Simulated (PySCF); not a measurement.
```xyz
15
charge 0, multiplicity 1
C     3.1045   -0.0944    0.0929
C     1.8997   -0.0313   -0.4401
C     0.6544   -0.4148    0.2941
O    -0.4867    0.1249   -0.3595
C    -1.6188    0.2763    0.3113
C    -2.7909    0.3612   -0.6108
S    -1.7625    0.2958    1.9345
H     3.2539   -0.4029    1.1143
H     3.9871    0.1494   -0.4706
H     1.7453    0.2743   -1.4647
H     0.5333   -1.5086    0.2655
H     0.6830   -0.1027    1.3435
H    -2.6293    1.1234   -1.3698
H    -3.7040    0.5578   -0.0599
H    -2.8734   -0.6004   -1.1198
```

Geometry: an image of a reaction path computed with GFN2-xTB, not a minimum.

What structure does this define?

It has 15 atoms: 5 carbon, 8 hydrogen, 1 oxygen and 1 sulfur (C5H8OS). SMILES: `C=CCOC(C)=S`. It has no ring. Among its groups: alkene. Coordination: 3 C trigonal planar; 2 C tetrahedral; 1 O bent.

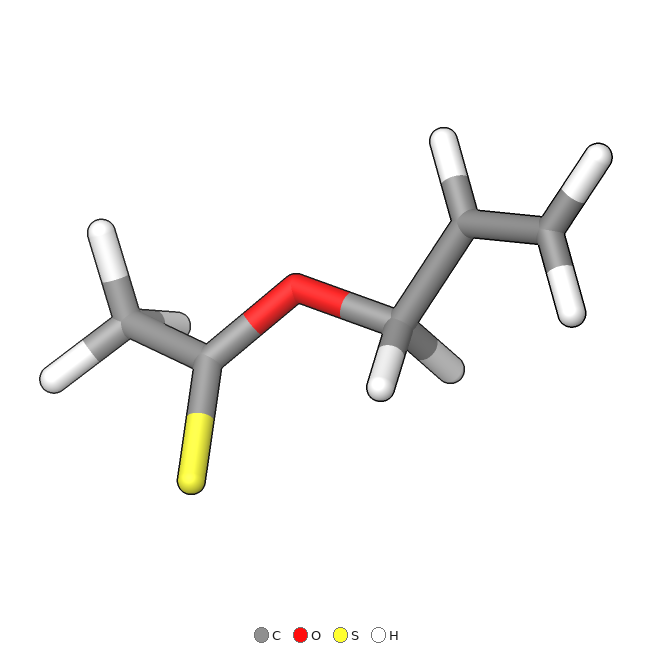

The PBE0/pcSseg-1 NMR shielding run behind this (15 atoms in its input) took 14 s of wall time on one thread of Intel Xeon 6975P-C, with a peak memory of 0.78 GiB. The host was shared with other jobs, which can slow a run.
